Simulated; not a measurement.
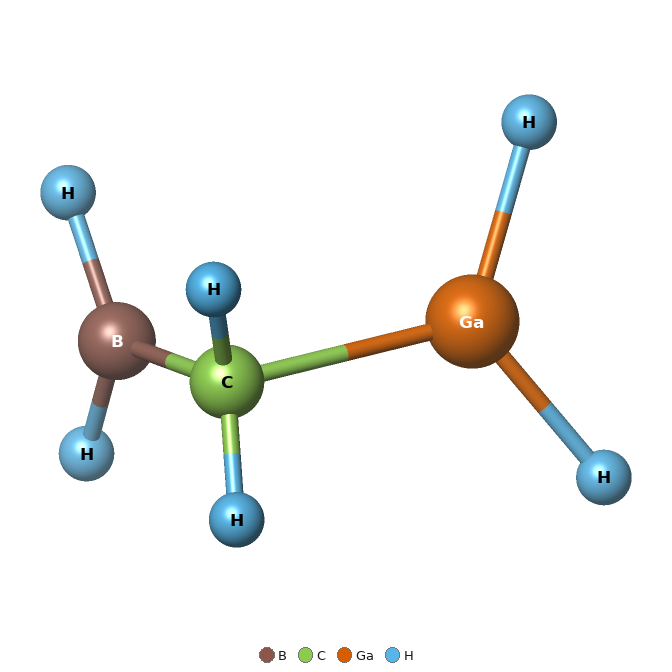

The picture shows the input geometry.

Input file:

```yaml
crystal:
  periodic: [false, false, false]
  atoms:
    - {symbol: B, position_ang: [-0.663210, 0.688627, -0.993499]}
    - {symbol: C, position_ang: [0.672341, 0.288556, -0.406274]}
    - {symbol: Ga, position_ang: [0.107034, -0.816929, 1.175625]}
    - {symbol: H, position_ang: [-1.250440, -0.048923, -1.735949]}
    - {symbol: H, position_ang: [-1.202973, 1.706788, -0.657291]}
    - {symbol: H, position_ang: [1.245320, -0.451493, -0.974354]}
    - {symbol: H, position_ang: [1.296590, 1.072989, 0.022795]}
    - {symbol: H, position_ang: [-0.395296, -2.282776, 0.944199]}
    - {symbol: H, position_ang: [0.279133, -0.203239, 2.607649]}
basis:
  gaussian: {orbitals: "6-31G*"}
hamiltonian: {xc: {name: r2SCAN}, dispersion: d4}
md: {timestep: 1 fs, n_steps: 50, ensemble: nvt_langevin, temperature: 1000, initial_velocities: maxwell_boltzmann, friction: 0.01, seed: 176}
```

It was started with:

```sh
dft run in.yaml --threads 2 --pin off --events-out ev --progress --plain --max-ram 4352MiB
```

Result (its end):

```
mean field -54178.55841846 eV, -1991.0252983324 hartree, gradient 7.3e-6 eV, S^2 0.000000; 1 other end points of the search recorded, 0 dependent functions left out
the calculation of the forces begins
reference -54178.55843198 eV, -1991.0252988293 hartree; 24, 24 occupied and 53, 53 virtual orbitals, 972 factors
md step    50: t =    50.00 fs  T =   624.9 K  F+E_penalty+E_count = -54178.59374083 eV  E_kin = 0.726979 eV  (28 SCF iters, 3 dispersion substeps)
Total energy: -54178.59375435 eV, -1991.0265969025 hartree
Atom 0 at    -0.681579     0.936158    -0.471132 Å, force    -0.022839    -0.425829     0.181485 eV/Å
Atom 1 at     0.519938     0.009131    -0.576534 Å, force    -2.053644    -0.511816     0.465347 eV/Å
Atom 2 at     0.133245    -0.863296     1.245144 Å, force     0.288346     1.132288     0.264671 eV/Å
Atom 3 at    -1.806700     0.598814    -0.598087 Å, force    -0.517522    -0.598167    -0.563016 eV/Å
Atom 4 at    -0.666305     2.011325    -0.016567 Å, force     0.571372     0.900355     0.338046 eV/Å
Atom 5 at     0.417569    -0.837156    -1.271694 Å, force     0.559317     0.208334     0.093232 eV/Å
Atom 6 at     1.443245     0.465115    -0.321986 Å, force     1.409290     0.214432    -0.425701 eV/Å
Atom 7 at    -0.519645    -2.272857     1.346302 Å, force     0.059487    -0.058373     0.085276 eV/Å
Atom 8 at     0.617285     0.174676     2.431433 Å, force    -0.293806    -0.861223    -0.439339 eV/Å
Dipole moment:     0.193925    -0.288175     0.031064 e Å
```

The calculation finished and met its thresholds.

Timing: the calculation behind this (9 atoms in its input) took 99 s of wall time on 2 threads of Arm Neoverse V2. The host was shared, and the program was a development build.
